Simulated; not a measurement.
# Relaxation around P on the Cl site in KCl

P on the Cl site in KCl, a crystal with space group Fm3̄m: charge state −2, in a supercell of 64 atoms. The atoms were relaxed with PBE.

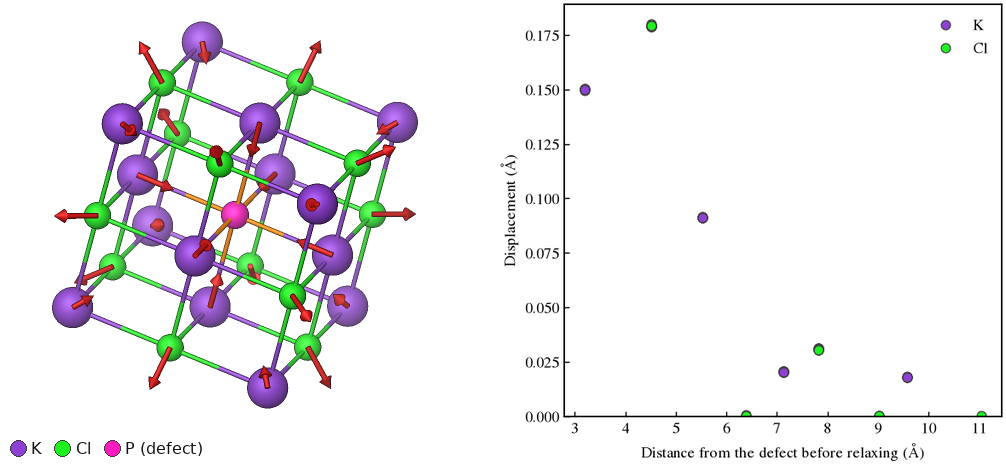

Left: the surroundings of the defect before relaxing, with arrows 8 times as long as the displacements. Right: how far each other atom moves.

The nearest neighbours of the P atom are six K. Their distance from it shrinks from 3.19 to 3.04 Å on average. The largest displacement of another atom is 0.18 Å; beyond 6.4 Å, half the shortest distance between a defect and its periodic image, no atom moves by more than 0.04 Å.

Measured cost: 81 s on 4 threads of Arm Neoverse V2, shared host (relaxation of atoms, PBE, K32PCl31, 64 atoms, charge -2, k-mesh 1×1×1, cutoff 420 eV).
